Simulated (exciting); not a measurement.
# Core excitons at the B K edge of MgB2C2

How far do the exchange and direct terms reshape the B K edge of MgB2C2?

Main program and level: exciting sodium; X-ray absorption, core-level Bethe-Salpeter equation, exchange and statically screened direct term, Tamm-Dancoff, all-electron LAPW+lo LDA.

**1. The starting structure**

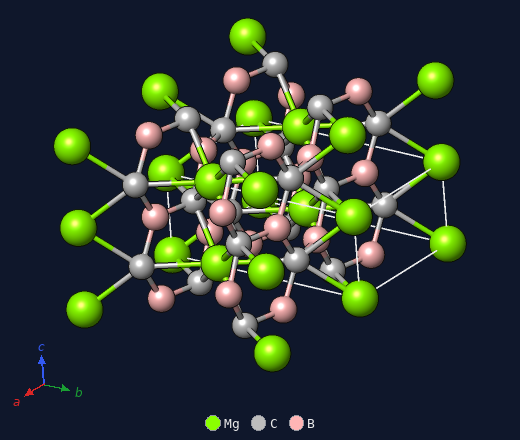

The starting structure, seen slightly off an axis (magnesium green, carbon light grey, boron pink). 2×1×2 cells are drawn. Some periodic images of atoms are drawn too.

Coordinates:

```cif
data_structure
_symmetry_space_group_name_H-M 'Pnnm'
_symmetry_Int_Tables_number 58
_cell_length_a 4.6148
_cell_length_b 7.1789
_cell_length_c 2.7653
_cell_angle_alpha 90.000
_cell_angle_beta 90.000
_cell_angle_gamma 90.000
_cell_volume 91.61
loop_
_atom_site_label
_atom_site_type_symbol
_atom_site_symmetry_multiplicity
_atom_site_Wyckoff_symbol
_atom_site_fract_x
_atom_site_fract_y
_atom_site_fract_z
_atom_site_occupancy
Mg1 Mg 2 a 0.00000 0.00000 0.00000 1
C1 C 4 g 0.28548 0.27966 0.00000 1
B1 B 4 g 0.38345 0.77037 0.00000 1
```

Differences between curves are given as r.m.s. difference over r.m.s. height.

**2. The self-consistent potential**

The species files are the program's own, with muffin-tin radii set in the input.

File input.xml:

```
<input>
  <title>MgB2C2</title>
  <structure speciespath="." autormt="false" epslat="1.0e-5">
    <crystal>
      <basevect>8.7206584185 0.0000000000 0.0000000000</basevect>
      <basevect>0.0000000000 13.5661008463 0.0000000000</basevect>
      <basevect>0.0000000000 0.0000000000 5.2256526406</basevect>
    </crystal>
    <species speciesfile="Mg.xml" rmt="2.086">
      <atom coord="0.0000000000 0.0000000000 0.0000000000"/>
      <atom coord="0.5000000000 0.5000000000 0.5000000000"/>
    </species>
    <species speciesfile="C.xml" rmt="1.438">
      <atom coord="0.2854760000 0.2796595800 0.0000000000"/>
      <atom coord="0.7145240000 0.7203404200 0.0000000000"/>
      <atom coord="0.2145240000 0.7796595800 0.5000000000"/>
      <atom coord="0.7854760000 0.2203404200 0.5000000000"/>
    </species>
    <species speciesfile="B.xml" rmt="1.438">
      <atom coord="0.3834509400 0.7703743100 0.0000000000"/>
      <atom coord="0.6165490600 0.2296256900 0.0000000000"/>
      <atom coord="0.1165490600 0.2703743100 0.5000000000"/>
      <atom coord="0.8834509400 0.7296256900 0.5000000000"/>
    </species>
  </structure>
  <groundstate do="fromscratch" xctype="LDA_PW" ngridk="4 2 6" rgkmax="6.5" gmaxvr="14" nempty="8" swidth="0.001" maxscl="100" epsengy="1e-5"/>
</input>
```

Launch:

```bash
> OMP_NUM_THREADS=1 mpirun -n 4 exciting
```

What it wrote:

```text
EXCITING SODIUM started
********************************************************************************
* Ground-state run starting from atomic densities                              *
********************************************************************************
+ Starting initialization                                                      +
 Lattice vectors (cartesian) :
      8.7206584185      0.0000000000      0.0000000000
      0.0000000000     13.5661008463      0.0000000000
      0.0000000000      0.0000000000      5.2256526406
 Reciprocal lattice vectors (cartesian) :
      0.7204943716      0.0000000000      0.0000000000
      0.0000000000      0.4631533687      0.0000000000
      0.0000000000      0.0000000000      1.2023733186
 Unit cell volume                           :     618.2225682192
 Brillouin zone volume                      :       0.4012312494
 Species :    1 (Mg)
     parameters loaded from                 :    Mg.xml
     name                                   :    magnesium
     nuclear charge                         :     -12.00000000
     electronic charge                      :      12.00000000
     atomic mass                            :   44305.30463000
     muffin-tin radius                      :       2.08600000
     # of radial points in muffin-tin       :     300
     atomic positions (lattice) :
       1 :   0.00000000  0.00000000  0.00000000
       2 :   0.50000000  0.50000000  0.50000000
 Species :    2 (C)
     parameters loaded from                 :    C.xml
     name                                   :    carbon
     nuclear charge                         :      -6.00000000
     electronic charge                      :       6.00000000
     atomic mass                            :   21894.16673000
     muffin-tin radius                      :       1.43800000
     # of radial points in muffin-tin       :     250
     atomic positions (lattice) :
       1 :   0.28547600  0.27965958  0.00000000
       2 :   0.71452400  0.72034042  0.00000000
       3 :   0.21452400  0.77965958  0.50000000
       4 :   0.78547600  0.22034042  0.50000000
 Species :    3 (B)
     parameters loaded from                 :    B.xml
     name                                   :    boron
     nuclear charge                         :      -5.00000000
     electronic charge                      :       5.00000000
     atomic mass                            :   19707.24741000
     muffin-tin radius                      :       1.43800000
     # of radial points in muffin-tin       :     250
     atomic positions (lattice) :
       1 :   0.38345094  0.77037431  0.00000000
       2 :   0.61654906  0.22962569  0.00000000
       3 :   0.11654906  0.27037431  0.50000000
       4 :   0.88345094  0.72962569  0.50000000
 Total number of atoms per unit cell        :      10
 Spin treatment                             :    spin-unpolarised
 Number of Bravais lattice symmetries       :       8
 Number of crystal symmetries               :       8
 k-point grid                               :       4    2    6
 Total number of k-points                   :      24
 k-point set is reduced with crystal symmetries
 R^MT_min * |G+k|_max (rgkmax)              :       6.50000000
 Species with R^MT_min                      :       2 (C)
 Maximum |G+k| for APW functions            :       4.52016690
 Maximum |G| for potential and density      :      14.00000000
 G-vector grid sizes                        :      40    64    24
 Total number of G-vectors                  :   28737
 Maximum angular momentum used for
     APW functions                          :       8
     computing H and O matrix elements      :       8
     potential and density                  :       8
     inner part of muffin-tin               :       2
 Total nuclear charge                       :     -68.00000000
 Total electronic charge                    :      68.00000000
 Total core charge                          :      20.00000000
 Total valence charge                       :      48.00000000
 Number of empty states                     :       8
 Total number of valence states             :      33
 Maximum Hamiltonian size                   :    1032
 Maximum number of plane-waves              :     984
 Total number of local-orbitals             :      48
 Exchange-correlation type                  :       3
     Perdew-Wang, Phys. Rev. B 45, 13244 (1992)
 Smearing scheme                            :    Gaussian
 Smearing width                             :       0.00100000
 Using multisecant Broyden potential mixing
+ Ending initialization                                                        +
********************************************************************************
* Groundstate module started                                                   *
********************************************************************************
 Output level for this task is set to normal
+ Self-consistent loop started                                                 +
 Density and potential initialised from atomic data
+ SCF iteration number :    1                                                  +
 Total energy                               :      -655.02660978
 _______________________________________________________________
 Fermi energy                               :         0.19225185
 Kinetic energy                             :       643.08477123
 Coulomb energy                             :     -1230.40549912
 Exchange energy                            :       -62.98106018
 Correlation energy                         :        -4.72482170
 DOS at Fermi energy (states/Ha/cell)       :         0.00000000
 Electron charges :
     core                                   :        20.00000000
     core leakage                           :         0.00395383
     valence                                :        48.00000000
     interstitial                           :        15.28789195
     charge in muffin-tin spheres :
                  atom     1    Mg          :        10.31621933
                  atom     2    Mg          :        10.31621933
                  atom     3     C          :         4.75142152
                  atom     4     C          :         4.75142152
                  atom     5     C          :         4.75142152
                  atom     6     C          :         4.75142152
                  atom     7     B          :         3.26849582
                  atom     8     B          :         3.26849582
                  atom     9     B          :         3.26849582
                  atom    10     B          :         3.26849582
     total charge in muffin-tins            :        52.71210805
     total charge                           :        68.00000000
 Estimated fundamental gap                  :         0.11447032
        valence-band maximum at   16      0.0000  0.5000  0.3333
     conduction-band minimum at    7      0.0000  0.0000  0.1667
[... further iterations ...]
| Convergence targets achieved. Performing final SCF iteration                 +
 Total energy                               :      -648.85512377
 _______________________________________________________________
 Fermi energy                               :         0.25042444
 Kinetic energy                             :       646.82467577
 Coulomb energy                             :     -1228.59222193
 Exchange energy                            :       -62.39525832
 Correlation energy                         :        -4.69231928
 DOS at Fermi energy (states/Ha/cell)       :         0.00000000
 Electron charges :
     core                                   :        20.00000000
     core leakage                           :         0.00397994
     valence                                :        48.00000000
     interstitial                           :        16.51224131
     charge in muffin-tin spheres :
                  atom     1    Mg          :        10.48852096
                  atom     2    Mg          :        10.48852096
                  atom     3     C          :         4.35251602
                  atom     4     C          :         4.35251602
                  atom     5     C          :         4.35251602
                  atom     6     C          :         4.35251602
                  atom     7     B          :         3.27516317
                  atom     8     B          :         3.27516317
                  atom     9     B          :         3.27516317
                  atom    10     B          :         3.27516317
     total charge in muffin-tins            :        51.48775869
     total charge                           :        68.00000000
 Estimated fundamental gap                  :         0.05048200
        valence-band maximum at    1      0.0000  0.0000  0.0000
     conduction-band minimum at    7      0.0000  0.0000  0.1667
+ Self-consistent loop stopped                                                 +
 STATE.OUT is written
********************************************************************************
* Groundstate module stopped                                                   *
********************************************************************************
 Total time spent (seconds)                 :       226.36
- CAUTION! Warnings have been written in file WARNING.OUT !                    -
| EXCITING SODIUM stopped                                                      =
```

It took 3.8 min on 4 MPI ranks of Arm Neoverse V2, shared host.

The warnings file holds hints only, no warning.

The mesh shows a gap of 1.37 eV. Core levels (Dirac, from the valence top):

| atom | level | energy (eV) |
| --- | --- | --- |
| Mg | 1s1/2 | -1248.6 |
| C | 1s1/2 | -261.0 |
| B | 1s1/2 | -170.0 |

**3. A richer basis for the empty states**

Each species file gets more local orbitals, built from u and its energy derivative at 0.15 Ha and u at 0.9 Ha.

input.xml is that of step 2.

File SPECIES.xml, added lines:

```
<lo l="L">  <!-- L = 0, 1, 2 -->
  <wf matchingOrder="0" trialEnergy="0.1500" searchE="false"/>
  <wf matchingOrder="1" trialEnergy="0.1500" searchE="false"/>
  <wf matchingOrder="0" trialEnergy="0.9000" searchE="false"/>
</lo>
```

Launch:

```bash
> OMP_NUM_THREADS=1 mpirun -n 4 exciting
```

What it wrote:

```text
EXCITING SODIUM started
********************************************************************************
* Ground-state run starting from atomic densities                              *
********************************************************************************
+ Starting initialization                                                      +
[... lattice and species ...]
 Spin treatment                             :    spin-unpolarised
 Number of Bravais lattice symmetries       :       8
[...]
+ Self-consistent loop stopped                                                 +
 STATE.OUT is written
********************************************************************************
* Groundstate module stopped                                                   *
********************************************************************************
 Total time spent (seconds)                 :       202.23
- CAUTION! Warnings have been written in file WARNING.OUT !                    -
| EXCITING SODIUM stopped                                                      =
[key lines of the parts left out:]
Total energy                               :      -648.85600104
Fermi energy                               :         0.25054916
```

The job ended after 3.4 min (4 MPI ranks).

Against the first ground state the total energy moves by -2 meV an atom and the gap by 0.00 eV.

(Part 1 of 3 ends here.)

[Banner, clock and machine lines of the logs are left out without a mark of their own.]

[Logs are printed without paths, hosts, clocks, repeated set-up lines and the standing remarks that a program may print on its own settings, such as how far it seeks lower states.]

[Hosts, paths, dates, database ids (printed as entryN), source tags and the programs' standing remarks are cut or masked in the printed files.]
